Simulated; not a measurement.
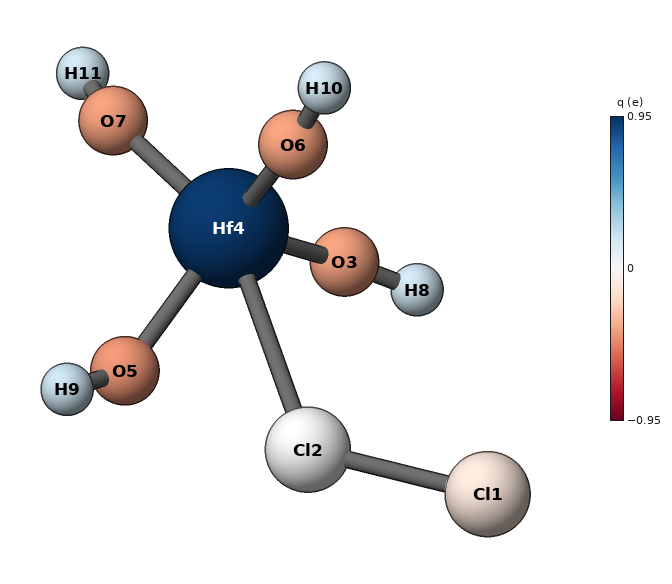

Atoms are coloured by their Mulliken charges. Charge 0, singlet. The geometry was computed by an optimisation with PBE-D4/def2-SVP. No frequency run is at hand to confirm it as a minimum. Method: RKS PBE-D4/def2-SVP, core potentials on Hf.

Which atom carries the highest charge (most positive or least negative)?

Answer. Hf4 (0.91 e).

And the lowest?

Answer. O5 (−0.42 e).

Give the Mulliken charges atom by atom.

| atom | value (e) |
| --- | --- |
| Cl1 | −0.11 |
| Cl2 | 0.00 |
| O3 | −0.39 |
| Hf4 | 0.91 |
| O5 | −0.42 |
| O6 | −0.39 |
| O7 | −0.40 |
| H8 | 0.20 |
| H9 | 0.21 |
| H10 | 0.19 |
| H11 | 0.20 |

Mulliken values depend strongly on the basis set and can even reverse the polarity of a bond.

The run behind this (11 atoms in its input) took 18 s on one NVIDIA H100 GPU, with 3 threads (processor not recorded). The GPU was shared, so the time is rough. The program was a development build.
